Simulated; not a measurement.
Run report: Si$_{16}$B, molecular dynamics (part 1 of 4)

Si$_{16}$B (defect cell, 17 atoms in the cell), computed with DFT PBEsol, scalar-relativistic, plane waves, PAW, PAW set soft_1, spin-polarised.

It belongs to a series of runs on one base structure; here: dynamics from the last frame of the run before. Figures and captions count atoms from 1; the log counts them from 0 in places.

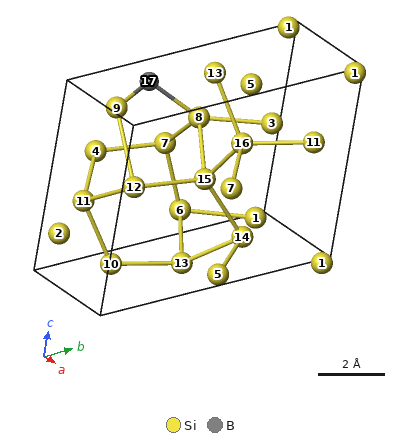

Fig. 1: The structure as given in the input (ball-and-stick view of the cell of the calculation, seen slightly off an axis; atoms are numbered from 1 in the order of the input). An atom can appear more than once, as a periodic image.

Input
```yaml
crystal:
  lattice:
    - [0.0, 5.43, 5.43]
    - [5.43, 0.0, 5.43]
    - [5.43, 5.43, 0.0]
  atoms:
    - { symbol: Si, position: [0.01710276, -0.04027995, -0.01477625] }
    - { symbol: Si, position: [0.06873338, 0.06257961, 0.19031089] }
    - { symbol: Si, position: [0.10691621, -0.07049052, 0.5118132] }
    - { symbol: Si, position: [0.16842812, 0.12929217, 0.62666463] }
    - { symbol: Si, position: [-0.09759253, 0.53598067, 0.02846135] }
    - { symbol: Si, position: [0.07538785, 0.59094588, 0.15410349] }
    - { symbol: Si, position: [0.01301486, 0.49084831, 0.52107009] }
    - { symbol: Si, position: [0.17104665, 0.57145946, 0.66845091] }
    - { symbol: Si, position: [0.46951276, 0.08894268, -0.05989037] }
    - { symbol: Si, position: [0.61318246, 0.13808006, 0.13760234] }
    - { symbol: Si, position: [0.55338122, -0.01617965, 0.50203594] }
    - { symbol: Si, position: [0.72212973, 0.14597017, 0.5645463] }
    - { symbol: Si, position: [0.48949262, 0.50101336, 0.00109117] }
    - { symbol: Si, position: [0.53537601, 0.73993003, 0.07628519] }
    - { symbol: Si, position: [0.54173216, 0.52151478, 0.44823362] }
    - { symbol: Si, position: [0.62474453, 0.63498948, 0.62098226] }
    - { symbol: B, position: [0.18512025, 0.31205331, 0.94096667], spin: 1.0 }
magnetization:
  spin_polarized: true
basis:
  ecutwfc: 420.0
kpoints:
  mp_grid: { grid: [2, 2, 2] }
hamiltonian:
  xc: pbesol
  pseudopotentials: { kind: paw, paw: { folder: soft_1 } }
scf:
  occupations: { method: fermi_dirac, width: 0.02 }
  lower_state_search: "off"
md:
  timestep: 1
  n_steps: 80
  ensemble: nvt_nose_hoover
  temperature: 2100.0
  initial_velocities: maxwell_boltzmann
  seed: 300169
  nose_hoover: { tau: 50.0, chain_length: 3 }
```

Run on 1 thread of Arm Neoverse V2, 24 GiB of memory available, shared host.

Launched with:
```bash
dft run input.yaml --threads 1 --pin off --max-ram 3072MiB --backend cpu --events-out ev --progress --plain --runs-dir out
```

What the program printed
```
Warning: md: disabling space-group detection — thermal motion breaks the input geometry's symmetry, so no spatial operation reduces the k-mesh or symmetrises the density; time reversal is kept, so that k and −k are solved as one point where they differ and the mesh holds both, and exact exchange and, on two spinor components, a DFT+U term hold to it where the run has them: on two components no moment then forms, and a state that bears one, which a typed moment (crystal.atoms[].spin; refused beside efield: under a hybrid functional) reaches, can lie lower, under hf by electronvolts; crystal.symmetry.detect: false (a key that needs symmetry detection or time reversal refuses this as the deck is read) with time_reversal: false beside it drops time reversal too
Warning: [file] the record states the generating functional pbe (its physics header spells it `PBE`), which answers neither for hamiltonian.xc's functional nor for the pbesol family's — results may be inconsistent (PPs are generated against a specific XC)
Warning: [file] the record states the generating functional pbe (its physics header spells it `PBE`), which answers neither for hamiltonian.xc's functional nor for the pbesol family's — results may be inconsistent (PPs are generated against a specific XC)
Engine: dft, aarch64-unknown-linux-gnu
Pseudopotentials: kind: paw
Pseudopotential: Si, paw, valence charge 4, recommended cutoff 420 eV (normal), [file]
Pseudopotential: B, paw, valence charge 3, recommended cutoff 420 eV (normal), [file]
Functional definition: PBEsol
  exchange = pbesol_x
  correlation = pbesol_c
Crystal: 17 atoms, lattice volume = 320.206 Å³
Basis set: ecut = 420 eV, 6231 PW (Γ), exchange–correlation on 108×108×108 points (8 copies of the dense FFT grid, shifted against one another)
Bands: 51, of which v1, the nominal top of the filled ones, is band 34 counted from 1 (33 counted from 0)
Symmetry: 1 space group operations
k-points: 8
Non-local potential: Si, projectors of the file, l = 0: 2, l = 1: 2, l = 2: 1
Non-local potential: B, projectors of the file, l = 0: 2, l = 1: 2, l = 2: 1
PAW form: soft (Blöchl's): semilocal exchange-correlation on the pseudo side does not see the compensation charge
PAW frozen core: Si, regenerated for the run's functional, and the local potential with it (the file was generated under x = pbe(κ = 0.804, μ = 0.2195149727645171), c = pbe(β = 0.06672455060314922))
PAW frozen core: B, regenerated for the run's functional, and the local potential with it (the file was generated under x = pbe(κ = 0.804, μ = 0.2195149727645171), c = pbe(β = 0.06672455060314922))
PAW one-centre angular grid: Si, 110 points (default); XC on 64 Gauss nodes
PAW one-centre angular grid: B, 110 points (default); XC on 64 Gauss nodes
Initial density: superposition of atomic densities (chi_scale 0.1, normalization cell)
Starting moments: Σ|m| = 1 μB on 1 of 17 sites
Initial wavefunctions: pseudopotential atomic-orbital guess
Functional: x = pbesol(κ = 0.804, μ = 0.12345679012345678), c = pbesol(β = 0.046)
SCF iter   1: F=—  HF=-10092.308604 eV  |F-HF|=—  |Δ(HF+E_count)|=         —  Δρ=2.68e-2 (↑2.23e-2 ↓2.68e-2)  dr2=9.98e0  dr2_m=8.54e-2  M=0.045 μB ∫|m|=0.442 μB  β_m=0.30  ethr=3.10e-3  ⟨swp⟩=8.1  Hψ=4480  notcnv=0  defer=53
preconditioner: auto → Resta (q_TF=auto, 2.102 Å⁻¹)  ε∞=5.7  [insulator: Δε(μ)=0.063 eV  Ē_g=7.871 eV  σ=0.020 eV  W_gap=0.65  n_scr=58 (ndim 8)  ℏωp=17.0 eV  f_vac=0.000  D(μ)=1.90/eV (n_scr^D=8)  ε∞_Penn≈5.7]
spin=Collinear: Resta preconditioning applied to the charge; magnetization (m = ρ↑ − ρ↓) channel mixes plain (no charge-response kernel on spin).
SCF iter   2: F=—  HF=-10090.898366 eV  |F-HF|=—  |Δ(HF+E_count)|=    1.41e0  Δρ=1.81e-2 (↑1.59e-2 ↓1.81e-2)  dr2=3.73e0  dr2_m=5.02e-2  M=0.081 μB ∫|m|=0.318 μB  β_m=0.30  ethr=3.10e-3  ⟨swp⟩=3.1  Hψ=1383  notcnv=0  defer=145
preconditioner: auto → Kerker (q_TF=auto, 2.102 Å⁻¹)  [metal: Δε(μ)=0.044 eV  Ē_g=7.820 eV  σ=0.020 eV  W_gap=0.50  n_scr=58 (ndim 8)  ℏωp=17.0 eV  f_vac=0.000  D(μ)=3.82/eV (n_scr^D=14)]
spin=Collinear: Kerker preconditioning applied to the charge; magnetization (m = ρ↑ − ρ↓) channel mixes plain (no charge-response kernel on spin).
SCF iter   3: F=—  HF=-10090.077827 eV  |F-HF|=—  |Δ(HF+E_count)|=   8.21e-1  Δρ=8.34e-3 (↑8.34e-3 ↓6.78e-3)  dr2=7.87e-1  dr2_m=2.96e-2  M=0.277 μB ∫|m|=0.323 μB  β_m=0.30  ethr=3.10e-3  ⟨swp⟩=3.0  Hψ=1240  notcnv=0  defer=145
SCF iter   4: F=—  HF=-10089.922978 eV  |F-HF|=—  |Δ(HF+E_count)|=   1.55e-1  Δρ=2.81e-3 (↑2.72e-3 ↓2.81e-3)  dr2=3.35e-2  dr2_m=1.80e-2  M=0.175 μB ∫|m|=0.247 μB  β_m=0.30  ethr=1.18e-3  ⟨swp⟩=2.3  Hψ=1218  notcnv=0  defer=158
SCF iter   5: F=—  HF=-10089.936332 eV  |F-HF|=—  |Δ(HF+E_count)|=   1.34e-2  Δρ=2.28e-3 (↑2.11e-3 ↓2.28e-3)  dr2=1.34e-2  dr2_m=1.14e-2  M=0.144 μB ∫|m|=0.207 μB  β_m=0.30  ethr=5.00e-5  ⟨swp⟩=3.0  Hψ=1273  notcnv=0  defer=158
SCF iter   6: F=—  HF=-10089.947215 eV  |F-HF|=—  |Δ(HF+E_count)|=   1.09e-2  Δρ=1.63e-3 (↑1.63e-3 ↓1.59e-3)  dr2=1.94e-3  dr2_m=7.27e-3  M=0.125 μB ∫|m|=0.178 μB  β_m=0.30  ethr=2.00e-5  ⟨swp⟩=2.7  Hψ=1266  notcnv=0  defer=158
SCF iter   7: F=—  HF=-10089.951614 eV  |F-HF|=—  |Δ(HF+E_count)|=   4.40e-3  Δρ=1.27e-3 (↑1.27e-3 ↓1.27e-3)  dr2=4.49e-4  dr2_m=4.65e-3  M=0.107 μB ∫|m|=0.153 μB  β_m=0.30  ethr=2.89e-6  ⟨swp⟩=2.0  Hψ=1191  notcnv=0  defer=158
SCF iter   8: F=—  HF=-10089.954820 eV  |F-HF|=—  |Δ(HF+E_count)|=   3.21e-3  Δρ=1.03e-3 (↑1.03e-3 ↓9.91e-4)  dr2=4.70e-5  dr2_m=2.99e-3  M=0.094 μB ∫|m|=0.133 μB  β_m=0.30  ethr=6.70e-7  ⟨swp⟩=2.0  Hψ=1197  notcnv=0  defer=158
Mixer restart at iter 8: flushing history
spin-set hold released at iteration 8 (site moments contracting): the magnetisation degrees of freedom join the quasi-Newton model from the next iteration; the mixer history was flushed
SCF iter   9: F=—  HF=-10089.956865 eV  |F-HF|=—  |Δ(HF+E_count)|=   2.05e-3  Δρ=8.19e-4 (↑8.19e-4 ↓8.10e-4)  dr2=2.86e-5  dr2_m=1.94e-3  M=0.082 μB ∫|m|=0.115 μB  β_m=0.54  ethr=7.01e-8  ⟨swp⟩=3.0  Hψ=1492  notcnv=0  defer=158
SCF iter  10: F=—  HF=-10089.960729 eV  |F-HF|=—  |Δ(HF+E_count)|=   3.86e-3  Δρ=1.96e-4 (↑1.96e-4 ↓1.85e-4)  dr2=8.41e-6  dr2_m=1.06e-4  M=0.035 μB ∫|m|=0.047 μB  β_m=0.81  ethr=4.26e-8  ⟨swp⟩=4.1  Hψ=1972  notcnv=0  defer=158
SCF iter  11: F=—  HF=-10089.961016 eV  |F-HF|=—  |Δ(HF+E_count)|=   2.86e-4  Δρ=4.52e-5 (↑4.21e-5 ↓4.52e-5)  dr2=1.11e-6  dr2_m=5.51e-6  M=0.014 μB ∫|m|=0.018 μB  β_m=0.90  ethr=1.26e-8  ⟨swp⟩=3.6  Hψ=1764  notcnv=0  defer=158
SCF iter  12: F=—  HF=-10089.961038 eV  |F-HF|=—  |Δ(HF+E_count)|=   2.21e-5  Δρ=1.33e-5 (↑1.29e-5 ↓1.33e-5)  dr2=7.67e-8  dr2_m=4.95e-7  M=0.005 μB ∫|m|=0.006 μB  β_m=0.95  ethr=1.49e-10  ⟨swp⟩=3.8  Hψ=3496  notcnv=0
iter 13 did not close the SCF: its close was put off for a magnetic moment that had not settled (scf_convergence_deferred on its scf_iter line)
SCF iter  13: F=-10089.961040 eV  HF=-10089.961040 eV  |F-HF|=1.46e-7  |Δ(HF+E_count)|=   2.23e-6  Δρ=4.96e-6 (↑4.96e-6 ↓4.66e-6)  dr2=7.45e-9  dr2_m=6.71e-8  M=0.002 μB ∫|m|=0.002 μB  β_m=0.98  ethr=1.15e-10  ⟨swp⟩=5.4  Hψ=2839  notcnv=0
iter 14 did not close the SCF: its close was put off for a magnetic moment that had not settled (scf_convergence_deferred on its scf_iter line)
SCF iter  14: F=-10089.961041 eV  HF=-10089.961041 eV  |F-HF|=5.38e-9  |Δ(HF+E_count)|=   3.18e-7  Δρ=9.73e-7 (↑8.88e-7 ↓9.73e-7)  dr2=9.48e-10  dr2_m=2.47e-9  M=0.000 μB ∫|m|=0.000 μB  β_m=0.99  ethr=1.11e-11  ⟨swp⟩=1.9  Hψ=2743  notcnv=0
iter 15 did not close the SCF: its close was put off for a magnetic moment that had not settled (scf_convergence_deferred on its scf_iter line)
SCF iter  15: F=-10089.961041 eV  HF=-10089.961041 eV  |F-HF|=3.55e-10  |Δ(HF+E_count)|=   1.13e-8  Δρ=2.35e-7 (↑2.29e-7 ↓2.35e-7)  dr2=7.04e-11  dr2_m=1.52e-10  M=0.000 μB ∫|m|=0.000 μB  β_m=0.99  ethr=1.42e-12  ⟨swp⟩=1.0  Hψ=2548  notcnv=0
SCF iter  16: F=-10089.961041 eV  HF=-10089.961041 eV  |F-HF|=2.36e-11  |Δ(HF+E_count)|=  7.06e-10  Δρ=6.37e-8 (↑6.37e-8 ↓6.04e-8)  dr2=7.40e-12  dr2_m=1.08e-11  M=0.000 μB ∫|m|=0.000 μB  ethr=1.00e-12  ⟨swp⟩=1.0  Hψ=2078  notcnv=0
WARN: the starting moments were not kept: the SCF closed with an absolute magnetisation of 1.9e-5 μB, where they sum to 1 μB in size (1 site). That is at most 0.1 of that sum. Measured as dr2_m measures the in/out step, that magnetisation stands 1.0e-11 eV from none, at or under the dr2_threshold of 1.0e-7 eV: it is no larger than a step whose dr2_m would equal this threshold. The system may hold no moment; this SCF shows only that its start led to no more than that. To try another start: raise the starting moments (crystal.atoms[].spin, magnetization.per_species, magnetization.initial_magnetization, or on a non-collinear deck that types none of these the spinor_matrix: blocks that start its atoms; where the total moment is fixed, keep their sum and leave initial_magnetization as it is; typed ones take the place of any that the run laid by itself, positive ones on a crystal's lanthanoids without a Hubbard term where scf.initial_density.shell_occupations: [] is typed) or, if the notice of its spin-set hold's release reads "site moments contracting" or "site moments show no strong build", lengthen the hold (scf.mixing.spin_hold: { on: { confirm: 4 } }). Each may lead to a state that holds a moment. A second SCF, from the converged charge density, with the starting moments and any scf.initial_density.shell_occupations laid on it anew, would have followed, and was not run: the deck does not ask for one (magnetization.retry_lost_moments is false, the default). To let it run, set magnetization.retry_lost_moments: true and run the deck again, where that key's refused combinations let it; where memory then withholds it, that run's warning says so.
SCF 1 converged in 16 iterations: F = -10089.961041 eV  dr2 = 7.40e-12
  greatest PAW one-centre occupation: 0.645 electrons in one spin orbital (limit 2), on the Si atom at site 2 (counted from 0), in its partial waves of l = 0
md step     0: t =     0.00 fs  T =  2100.0 K  F+E_penalty+E_count = -10089.96104067 eV  E_kin = 4.343136 eV  conserved = -10085.61790470 eV  (16 SCF iters)
Initial density: handed on by an earlier stage of this run
Starting moments: Σ|m| = 1 μB on 1 of 17 sites; this step starts from the density that it was given
Initial wavefunctions: those handed on with the density
iter 1 solved again at ethr=1.66e-5 eV; its pass at ethr=3.10e-3 eV (dr2=1.11e-2 eV) is discarded
[...]
preconditioner: auto → Resta (q_TF=auto, 2.102 Å⁻¹)  ε∞=5.8  [insulator: Δε(μ)=0.057 eV  Ē_g=7.714 eV  σ=0.020 eV  W_gap=0.60  n_scr=58 (ndim 8)  ℏωp=17.0 eV  f_vac=0.000  D(μ)=5.66/eV (n_scr^D=26)  ε∞_Penn≈5.8]
spin=Collinear: Resta preconditioning applied to the charge; magnetization (m = ρ↑ − ρ↓) channel mixes plain (no charge-response kernel on spin).
the starting moments were not kept: the SCF closed with an absolute magnetisation of 3.3e-5 μB, where they sum to 1 μB in size (1 site). That is at most 0.1 of that sum. Measured as dr2_m measures the in/out step, that magnetisation stands 2.5e-11 eV from none, at or under the dr2_threshold of 1.0e-7 eV: it is no larger than a step whose dr2_m would equal this threshold.
md step     1: t =     1.00 fs  T =  2066.1 K  F+E_penalty+E_count = -10089.89071861 eV  E_kin = 4.273054 eV  conserved = -10085.61767172 eV  (8 SCF iters)
[... from here on the SCF iterations and repeated set-up lines of each step are left out, up to the last step ...]
md step     2: t =     2.00 fs  T =  2029.2 K  F+E_penalty+E_count = -10089.81416107 eV  E_kin = 4.196788 eV  conserved = -10085.61744227 eV  (9 SCF iters)
md step     3: t =     3.00 fs  T =  1991.1 K  F+E_penalty+E_count = -10089.73498597 eV  E_kin = 4.117994 eV  conserved = -10085.61723384 eV  (7 SCF iters)
md step     4: t =     4.00 fs  T =  1953.4 K  F+E_penalty+E_count = -10089.65651790 eV  E_kin = 4.040046 eV  conserved = -10085.61705280 eV  (8 SCF iters)
md step     5: t =     5.00 fs  T =  1917.6 K  F+E_penalty+E_count = -10089.58165574 eV  E_kin = 3.965887 eV  conserved = -10085.61690582 eV  (8 SCF iters)
md step     6: t =     6.00 fs  T =  1884.7 K  F+E_penalty+E_count = -10089.51275876 eV  E_kin = 3.897915 eV  conserved = -10085.61680197 eV  (8 SCF iters)
md step     7: t =     7.00 fs  T =  1855.7 K  F+E_penalty+E_count = -10089.45151616 eV  E_kin = 3.837852 eV  conserved = -10085.61674777 eV  (8 SCF iters)
md step     8: t =     8.00 fs  T =  1830.9 K  F+E_penalty+E_count = -10089.39885358 eV  E_kin = 3.786660 eV  conserved = -10085.61674547 eV  (8 SCF iters)
md step     9: t =     9.00 fs  T =  1810.5 K  F+E_penalty+E_count = -10089.35489926 eV  E_kin = 3.744498 eV  conserved = -10085.61679328 eV  (8 SCF iters)
md step    10: t =    10.00 fs  T =  1794.2 K  F+E_penalty+E_count = -10089.31901071 eV  E_kin = 3.710756 eV  conserved = -10085.61688568 eV  (8 SCF iters)
md step    11: t =    11.00 fs  T =  1781.4 K  F+E_penalty+E_count = -10089.28985963 eV  E_kin = 3.684139 eV  conserved = -10085.61701351 eV  (8 SCF iters)
md step    12: t =    12.00 fs  T =  1771.0 K  F+E_penalty+E_count = -10089.26557111 eV  E_kin = 3.662802 eV  conserved = -10085.61716431 eV  (8 SCF iters)
md step    13: t =    13.00 fs  T =  1762.2 K  F+E_penalty+E_count = -10089.24391287 eV  E_kin = 3.644545 eV  conserved = -10085.61732203 eV  (8 SCF iters)
md step    14: t =    14.00 fs  T =  1753.8 K  F+E_penalty+E_count = -10089.22253460 eV  E_kin = 3.627052 eV  conserved = -10085.61746682 eV  (8 SCF iters)
md step    15: t =    15.00 fs  T =  1744.6 K  F+E_penalty+E_count = -10089.19924884 eV  E_kin = 3.608163 eV  conserved = -10085.61758126 eV  (9 SCF iters)
md step    16: t =    16.00 fs  T =  1734.0 K  F+E_penalty+E_count = -10089.17226820 eV  E_kin = 3.586101 eV  conserved = -10085.61766433 eV  (10 SCF iters)
md step    17: t =    17.00 fs  T =  1721.1 K  F+E_penalty+E_count = -10089.14027243 eV  E_kin = 3.559549 eV  conserved = -10085.61772155 eV  (11 SCF iters)
md step    18: t =    18.00 fs  T =  1705.7 K  F+E_penalty+E_count = -10089.10239636 eV  E_kin = 3.527653 eV  conserved = -10085.61774958 eV  (11 SCF iters)
md step    19: t =    19.00 fs  T =  1687.5 K  F+E_penalty+E_count = -10089.05828840 eV  E_kin = 3.490073 eV  conserved = -10085.61774271 eV  (12 SCF iters)
md step    20: t =    20.00 fs  T =  1666.7 K  F+E_penalty+E_count = -10089.00820187 eV  E_kin = 3.447079 eV  conserved = -10085.61769506 eV  (12 SCF iters)
md step    21: t =    21.00 fs  T =  1643.8 K  F+E_penalty+E_count = -10088.95309248 eV  E_kin = 3.399648 eV  conserved = -10085.61759353 eV  (10 SCF iters)
md step    22: t =    22.00 fs  T =  1619.6 K  F+E_penalty+E_count = -10088.89476453 eV  E_kin = 3.349616 eV  conserved = -10085.61742108 eV  (10 SCF iters)
md step    23: t =    23.00 fs  T =  1595.5 K  F+E_penalty+E_count = -10088.83600035 eV  E_kin = 3.299769 eV  conserved = -10085.61718937 eV  (11 SCF iters)
md step    24: t =    24.00 fs  T =  1573.1 K  F+E_penalty+E_count = -10088.78026693 eV  E_kin = 3.253514 eV  conserved = -10085.61698486 eV  (9 SCF iters)
md step    25: t =    25.00 fs  T =  1554.1 K  F+E_penalty+E_count = -10088.73079467 eV  E_kin = 3.214083 eV  conserved = -10085.61683728 eV  (13 SCF iters)
md step    26: t =    26.00 fs  T =  1539.6 K  F+E_penalty+E_count = -10088.69013652 eV  E_kin = 3.184089 eV  conserved = -10085.61672799 eV  (12 SCF iters)
md step    27: t =    27.00 fs  T =  1530.6 K  F+E_penalty+E_count = -10088.66025553 eV  E_kin = 3.165548 eV  conserved = -10085.61665504 eV  (8 SCF iters)
md step    28: t =    28.00 fs  T =  1527.9 K  F+E_penalty+E_count = -10088.64250207 eV  E_kin = 3.159859 eV  conserved = -10085.61662603 eV  (11 SCF iters)
md step    29: t =    29.00 fs  T =  1531.6 K  F+E_penalty+E_count = -10088.63748619 eV  E_kin = 3.167691 eV  conserved = -10085.61664626 eV  (10 SCF iters)
md step    30: t =    30.00 fs  T =  1541.9 K  F+E_penalty+E_count = -10088.64498911 eV  E_kin = 3.188894 eV  conserved = -10085.61671456 eV  (10 SCF iters)
md step    31: t =    31.00 fs  T =  1558.2 K  F+E_penalty+E_count = -10088.66398385 eV  E_kin = 3.222522 eV  conserved = -10085.61681811 eV  (10 SCF iters)
md step    32: t =    32.00 fs  T =  1579.7 K  F+E_penalty+E_count = -10088.69282304 eV  E_kin = 3.267019 eV  conserved = -10085.61693174 eV  (10 SCF iters)
md step    33: t =    33.00 fs  T =  1605.5 K  F+E_penalty+E_count = -10088.72957188 eV  E_kin = 3.320525 eV  conserved = -10085.61703820 eV  (10 SCF iters)
md step    34: t =    34.00 fs  T =  1634.8 K  F+E_penalty+E_count = -10088.77225906 eV  E_kin = 3.381115 eV  conserved = -10085.61714316 eV  (10 SCF iters)
md step    35: t =    35.00 fs  T =  1666.6 K  F+E_penalty+E_count = -10088.81889383 eV  E_kin = 3.446829 eV  conserved = -10085.61725491 eV  (10 SCF iters)
md step    36: t =    36.00 fs  T =  1699.9 K  F+E_penalty+E_count = -10088.86741783 eV  E_kin = 3.515635 eV  conserved = -10085.61737458 eV  (10 SCF iters)
md step    37: t =    37.00 fs  T =  1733.6 K  F+E_penalty+E_count = -10088.91571302 eV  E_kin = 3.585437 eV  conserved = -10085.61749358 eV  (10 SCF iters)
md step    38: t =    38.00 fs  T =  1766.9 K  F+E_penalty+E_count = -10088.96172660 eV  E_kin = 3.654211 eV  conserved = -10085.61758209 eV  (10 SCF iters)
md step    39: t =    39.00 fs  T =  1798.8 K  F+E_penalty+E_count = -10089.00376252 eV  E_kin = 3.720253 eV  conserved = -10085.61763203 eV  (10 SCF iters)
md step    40: t =    40.00 fs  T =  1828.8 K  F+E_penalty+E_count = -10089.04056684 eV  E_kin = 3.782261 eV  conserved = -10085.61766265 eV  (11 SCF iters)
md step    41: t =    41.00 fs  T =  1856.3 K  F+E_penalty+E_count = -10089.07113145 eV  E_kin = 3.839177 eV  conserved = -10085.61768781 eV  (13 SCF iters)
md step    42: t =    42.00 fs  T =  1880.9 K  F+E_penalty+E_count = -10089.09452119 eV  E_kin = 3.890010 eV  conserved = -10085.61771359 eV  (13 SCF iters)
```

Cost: the PBEsol dynamics run behind this (17 atoms in its input) took 25 min (wall time) on one thread of Arm Neoverse V2. The machine was shared, so the time is rough. The program was a development build.
